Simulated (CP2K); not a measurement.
# H3InN (SMILES [NH2][InH]): a chain of runs

Wanted: a structure relaxation (PM6), then the harmonic vibrations of H3InN. 

The results are computed with CP2K 2026.2.

## Step 1: The system as given

H3InN has 5 atoms, charge 0, and is taken as a doublet. SMILES: `[NH2][InH]`. The start is not the relaxed shape. The run starts from this shape.

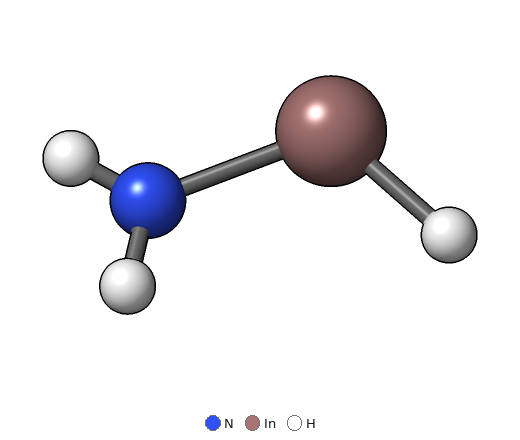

Viewed from a chosen angle; nitrogen blue, indium brown, hydrogen white.

## Step 2: A geometry optimisation at PM6 (run 1)

molecule.pdb reads:

```
HETATM    1 N    MOL A   1      -0.231  -0.741   0.310  1.00  0.00           N
HETATM    2 In   MOL A   1       0.865   1.007   0.296  1.00  0.00          IN
HETATM    3 H    MOL A   1      -0.904  -0.962  -0.500  1.00  0.00           H
HETATM    4 H    MOL A   1      -0.048  -1.559   0.706  1.00  0.00           H
HETATM    5 H    MOL A   1       0.340   2.221  -0.802  1.00  0.00           H
END
```

molecule.inp reads:

```
&GLOBAL
 PROJECT molecule
 RUN_TYPE GEO_OPT
 PRINT_LEVEL LOW
&END

&MOTION
 &GEO_OPT
  OPTIMIZER BFGS
  MAX_ITER 100
  MAX_FORCE 1.0E-04
  RMS_FORCE 6.7E-05
 &END
 &PRINT
  &TRAJECTORY
   &EACH
    GEO_OPT 1
   &END
  &END
  &FORCES ON
   &EACH
    GEO_OPT 1
   &END
  &END
  &RESTART OFF
  &END
  &RESTART_HISTORY OFF
  &END
 &END
&END

&FORCE_EVAL
 METHOD Quickstep
 &DFT
  CHARGE 0
  MULTIPLICITY 2
  UKS T
  &QS
   METHOD PM6
   EPS_DEFAULT 1.0E-10
   &SE
    &COULOMB
     CUTOFF [angstrom] 50
     RC_RANGE [angstrom] 0
    &END
    &EXCHANGE
     CUTOFF [angstrom] 50
     RC_RANGE [angstrom] 0
    &END
   &END
  &END
  &POISSON
   PERIODIC NONE
   POISSON_SOLVER ANALYTIC
  &END
  &SCF
   SCF_GUESS ATOMIC
   EPS_SCF 1.0E-07
   MAX_SCF 150
   ADDED_MOS 8
   &DIAGONALIZATION
    ALGORITHM STANDARD
   &END
   &MIXING
    METHOD DIRECT_P_MIXING
    ALPHA 0.4
   &END
  &END
  &PRINT
   &MOMENTS
    PERIODIC F
    REFERENCE COM
    MAX_MOMENT 1
   &END
   &MULLIKEN OFF
   &END
   &HIRSHFELD OFF
   &END
  &END
 &END
 &SUBSYS
  ! vacuum box
  &CELL
   ABC [angstrom] 13.8 15.8 13.5
   PERIODIC NONE
  &END
  &TOPOLOGY
   COORD_FILE_NAME molecule.pdb
   COORD_FILE_FORMAT PDB
   CONN_FILE_FORMAT OFF
   &CENTER_COORDINATES
   &END
  &END
 &END
&END
```

The run is started by

```sh
OMP_NUM_THREADS=1 cp2k.psmp -i molecule.inp -o molecule.out
```

What it wrote:

```text
CP2K| version string:                                       CP2K version 2026.2
 CP2K| Input file name                                              molecule.inp

[... 335 lines left out ...]
 SE_DIPOLE| Dipole type                                             non-periodic
[... 261 lines left out ...]
 OPT| Convergence limit for RMS step size                           0.0015000000
[... 301 lines left out ...]
  *** SCF run converged in    44 steps ***
[... 240 lines left out ...]
 OPT| Total energy [hartree]                                      -10.0480937317
[... 224 lines left out ...]
 OPT| Convergence limit for RMS gradient                            0.0000670000
[... 249 lines left out ...]
 SE_DIPOLE| Moment [a.u.]          -0.82352874      -0.29055275       0.50924815
[... 185 lines left out ...]
 SE_DIPOLE| Derivative [a.u.]       0.00000000       0.00000000       0.00000000
[... 29 lines left out ...]
 -------------------------------------------------------------------------------
```

Wall time 1.4 s (1 thread of Arm Neoverse V1, shared host).

The path in brief:

```tsv
step	energy from the first frame kept (eV)	largest force (eV/Å)
1	0.0000	1.8740
2	-0.2564	1.8225
3	3.3967	23.8767
4	-0.3629	1.4988
5	-0.4099	1.0981
6	-0.4450	0.4296
7	-0.4524	0.1495
8	-0.4539	0.0719
9	-0.4548	0.0432
10	-0.4550	0.0399
11	-0.4552	0.0327
12	-0.4552	0.0275
13	-0.4552	0.0145
14	-0.4552	0.0074
15	-0.4552	0.0017
16	-0.4552	0.0017
```

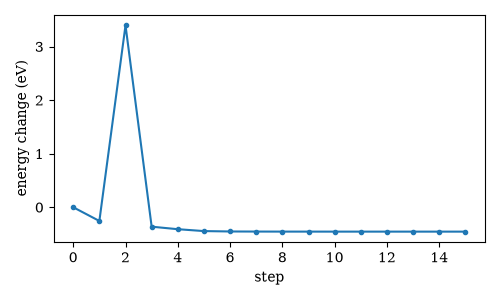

Energy along the run.

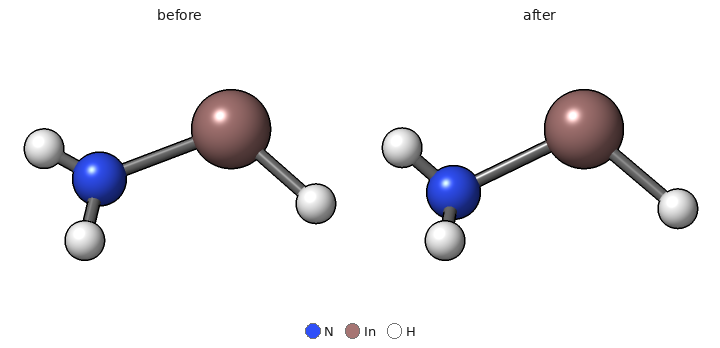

Before and after, at one scale.

After the run. Bond lengths: N1–In2 2.126 Å, N1–H3 1.001 Å, N1–H4 1.001 Å, In2–H5 1.851 Å. Angles: N1–In2–H5 113.7°, In2–N1–H3 113.0°, In2–N1–H4 112.8°, H3–N1–H4 108.1°.

## Step 3: Vibrational wavenumbers at PM6 (run 2)

molecule.xyz reads:

```xyz
5

N      6.504419     6.833694     7.162398
In     7.831395     8.492557     7.086286
H      6.084113     6.628631     6.277651
H      6.944005     5.999974     7.498940
H      7.255476     9.856070     5.974687
```

job.py reads:

```python
import numpy as np
from ase.io import read
from ase.calculators.cp2k import CP2K
from ase.vibrations import Vibrations
from ase.thermochemistry import IdealGasThermo

atoms = read("molecule.xyz")
atoms.set_cell([13.7, 15.9, 13.5])
atoms.center()
template = """
&FORCE_EVAL
  METHOD QS
  &DFT
    MULTIPLICITY 2
    UNRESTRICTED_KOHN_SHAM T
    &QS
      METHOD PM6
      EPS_DEFAULT 1.0E-10
      &SE
        &COULOMB
          CUTOFF [angstrom] 50
          RC_RANGE [angstrom] 0
        &END COULOMB
        &EXCHANGE
          CUTOFF [angstrom] 50
          RC_RANGE [angstrom] 0
        &END EXCHANGE
      &END SE
    &END QS
    &POISSON
      PERIODIC NONE
      POISSON_SOLVER ANALYTIC
    &END POISSON
    # SCF settings
    &SCF
      SCF_GUESS ATOMIC
      EPS_SCF 1.0E-08
      MAX_SCF 150
      ADDED_MOS 8
      &DIAGONALIZATION
        ALGORITHM STANDARD
      &END DIAGONALIZATION
      &MIXING
        METHOD DIRECT_P_MIXING
        ALPHA 0.4
      &END MIXING
    &END SCF
    # extra output
    &PRINT
      &MOMENTS
        PERIODIC F
        REFERENCE COM
        MAX_MOMENT 1
      &END MOMENTS
      &MULLIKEN OFF
      &END MULLIKEN
      &HIRSHFELD OFF
      &END HIRSHFELD
    &END PRINT
  &END DFT
  &SUBSYS
  &END SUBSYS
&END FORCE_EVAL
"""
calc = CP2K(command="cp2k.psmp -s", label="job", inp=template, basis_set=None, basis_set_file=None, potential_file=None, pseudo_potential=None, xc=None, cutoff=None, max_scf=None, charge=None, uks=False,
            force_eval_method=None, print_level="LOW", poisson_solver=None, stress_tensor=False)
atoms.calc = calc
energy = atoms.get_potential_energy()
print(f"energy {energy:.6f} eV")
vib = Vibrations(atoms, delta=0.01)
vib.run()
vib.summary()
modes = vib.get_energies()[-9:]
thermo = IdealGasThermo(vib_energies=modes, potentialenergy=energy, atoms=atoms, geometry="nonlinear", symmetrynumber=1, spin=0.5, ignore_imag_modes=True)
thermo.get_gibbs_energy(temperature=200, pressure=101325.0)
```

The run is started by

```sh
OMP_NUM_THREADS=1 python job.py
```

What it wrote:

```text
energy -273.422964 eV
---------------------
  #    meV     cm^-1
---------------------
  0    2.2i     17.5i
  1    0.8i      6.2i
  2    0.5i      4.4i
  3    0.0       0.0
  4    0.0       0.0
  5    0.0       0.2
  6   24.4     196.6
  7   53.6     432.2
  8   78.0     629.0
  9   90.8     732.5
 10  112.2     904.6
 11  197.3    1590.9
 12  290.9    2345.9
 13  353.0    2847.2
 14  358.1    2888.5
---------------------
Zero-point energy: 0.779 eV
Enthalpy components at T = 200.00 K:
===============================
Enthalpy components at T = 200.00 K:
===============================
E_pot               -273.423 eV
E_ZPE                  0.779 eV
Cv_trans (0->T)        0.026 eV
Cv_rot (0->T)          0.026 eV
Cv_vib (0->T)          0.012 eV
-------------------------------
U                   -272.580 eV
===============================
(C_v -> C_p)           0.017 eV
-------------------------------
H                   -272.563 eV
===============================

Entropy components at T = 200.00 K and P = 101325.0 Pa:
=================================================
{"":15s}{"S":13s}     {"T*S:13s}
S_trans (1 bar)    0.0016732 eV/K        0.335 eV
S_rot              0.0008820 eV/K        0.176 eV
S_elec             0.0000597 eV/K        0.012 eV
S_vib              0.0000886 eV/K        0.018 eV
S (1 bar -> P)    -0.0000011 eV/K       -0.000 eV
-------------------------------------------------
S                  0.0027023 eV/K        0.540 eV
=================================================

Free energy components at T = 200.00 K and P = 101325.0 Pa:
=======================
    H       -272.563 eV
 -T*S         -0.540 eV
-----------------------
    G       -273.104 eV
=======================
```

job.out:

```text
CP2K| version string:                                       CP2K version 2026.2
 CP2K| Input file name                                                   job.inp

[... 16 lines left out ...]
 *** WARNING in qs_kind_types.F:2264 :: Information provided in the input ***
[... 26 lines left out ...]
 *** warning.                                                              ***
[... 120 lines left out ...]
 SE_DIPOLE| Dipole type                                             non-periodic
[... 94 lines left out ...]
  *** SCF run converged in    66 steps ***
[... 13 lines left out ...]
 SE_DIPOLE| Moment [Debye]         -2.13813898      -0.74672325       1.29632840
[... 97 lines left out ...]
  Heat of formation [kcal/mol]:                                47.73819576011776
[... 27 lines left out ...]
  Step     Update method      Time    Convergence         Total energy    Change
[... 46 lines left out ...]
    46 DIIS/Diag.  0.11E-07
```

Run time: 5.7 s. Hardware: 1 thread of Arm Neoverse V1, shared host.

## Step 4: Outcome

| quantity | value |
| --- | --- |
| run 1, PM6: total energy at the end | -10.04811 Eh |
| run 1, PM6: dipole moment | 2.57 D |
| run 1, PM6: heat of formation | 47.7 kcal/mol |
| run 2, PM6: lowest harmonic wavenumber | 197 cm⁻¹ |
| run 2, PM6: highest harmonic wavenumber | 2888 cm⁻¹ |
| run 2, PM6: zero-point energy | 75.2 kJ/mol |
| run 2, PM6: ideal-gas entropy at 200 K (symmetry number 1 as used) | 62.3 cal/(mol K) |

What this shows: The optimisation (run 1, PM6) took 15 steps. All 9 modes are real, so the shape is a minimum at this level.
